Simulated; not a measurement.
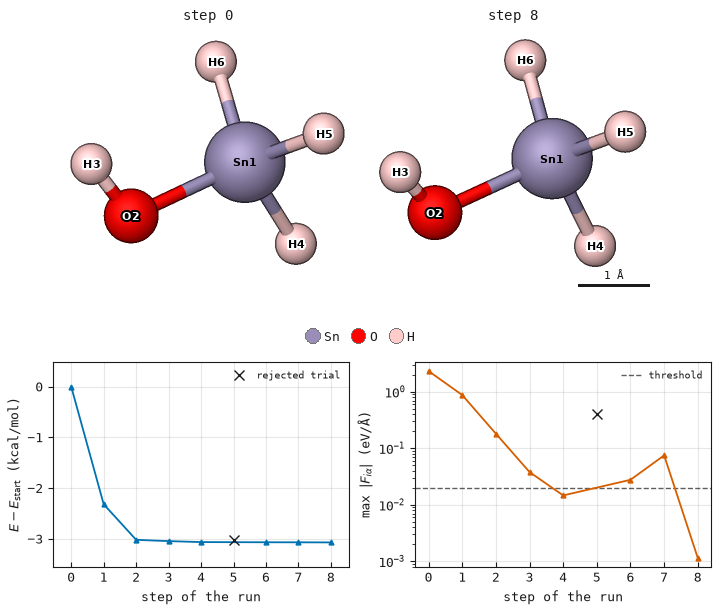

First and last geometry of a relaxation of SnH₄O, with the history of the run. A ball-and-stick model, seen at a tilt.

The run prepares the start of a later molecular dynamics calculation, from a guessed geometry.

Theory: RKS BHLYP-D4/def2-SVP. Settings: no spin polarisation; force threshold 0.02 eV/Å; at most 40 steps.

Q: What do the curves and the structures tell?

A: It converged. The energy falls by 3.07 kcal/mol in 7 accepted moves (8 points after the start). Largest force component: 2.3 eV/Å at the start, 0.0011 eV/Å at the end. The line search rejected the trial step at point 5 of the run, counted from 0. The forces were under the threshold at step 4 (counted from 0), but the run went on from there. The atom that moves furthest after the best rigid fit is H3 (0.16 Å). By element the largest moves are H 0.16 Å, O 0.11 Å, Sn 0.07 Å. Some distances before and after: O2–H3 1.010 → 0.954 Å, Sn1–H4 1.740 → 1.698 Å, Sn1–H5 1.739 → 1.708 Å, Sn1–O2 1.960 → 1.979 Å. Among the angles between lasting bonds that change: O2–Sn1–H4 109.4° → 103.3°, Sn1–O2–H3 109.5° → 115.1°, H4–Sn1–H5 109.5° → 112.4°.

```
step  E − E(0), kcal/mol  largest force component, eV/Å      note
   0                0.00                         2.3216          
   1               -2.32                         0.8744          
   2               -3.02                         0.1811          
   3               -3.04                         0.0379          
   4               -3.06                         0.0146          
   5               -3.02                         0.4117  rejected
   6               -3.07                         0.0277          
   7               -3.07                         0.0749          
   8               -3.07                         0.0011
```

Timing: the BHLYP-D4/def2-SVP relaxation behind this (6 atoms in its input) took 27 s on one thread of Intel Xeon Platinum 8259CL (Skylake/Cascade Lake), with a peak memory of 0.14 GiB. Launch command: `dft run input.yaml --threads 1 --pin off --max-ram 2048MiB --backend cpu --events-out ev --progress --plain --runs-dir out`. The host was shared, so the time is rough. The program was a development build.
